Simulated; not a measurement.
Given this structure, the geometry relaxed with DFT PBE, scalar-relativistic, plane waves, PAW; the starting structure was generated, so it need not be a known form of this composition, written in its standard cell:

```
CELL_PARAMETERS angstrom
4.37621 0.00000 0.00000
-2.18810 3.78991 0.00000
0.00000 0.00000 3.99819
ATOMIC_POSITIONS crystal
Ti 0.33333 0.66667 0.25000
Ti 0.66667 0.33333 0.75000
O 0.82350 0.64700 0.25000
O 0.17650 0.82350 0.75000
O 0.35300 0.17650 0.25000
O 0.17650 0.35300 0.75000
O 0.82350 0.17650 0.25000
O 0.64700 0.82350 0.75000
```

**Predict the [212] zone-axis pattern (200 kV, kinematic, B = 0.3 Å²).**

The spots form a rectangular net whose two shortest vectors correspond to d = 2.75 Å and 2.19 Å, 90.0° apart. They are -1 0 1 and -1 2 0. The pattern has symmetry 2mm. A glide plane extinguishes reflections such as 2 2 -3, 4 -2 -3; reflections such as 1 2 -2, 3 -2 -2 are allowed by the space group alone, but for these atoms absent or too weak to see.

Strongest reflections with d > 0.81 Å, one of each family (|F|² from tabulated Gaussian fits of the electron scattering factors, times a small damping for the curvature of the Ewald sphere):

```csv
hkl,d (Å),I (strongest = 100)
2 -2 -1,1.712,100
2 -4 0,1.094,40
2 0 -2,1.375,20
1 0 -1,2.751,16
1 -2 0,2.188,15
4 -4 -2,0.856,4
```

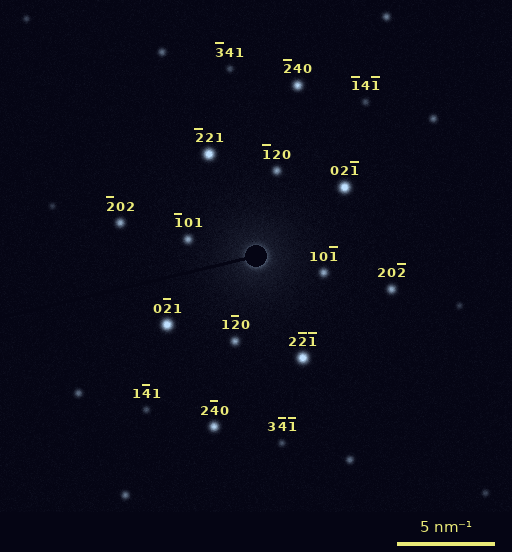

Calculated pattern, seen from the source side with [212] pointing towards the source.

The PBE cell relaxation behind this (8 atoms in its input) took 2.1 min on one thread of Arm Neoverse V2, with a peak memory of 0.49 GiB. Launch command: `dft run input.yaml --threads 1 --pin off --max-ram 2560MiB --backend cpu --events-out ev --progress --plain --runs-dir out`. The host was shared, and the program was a development build.
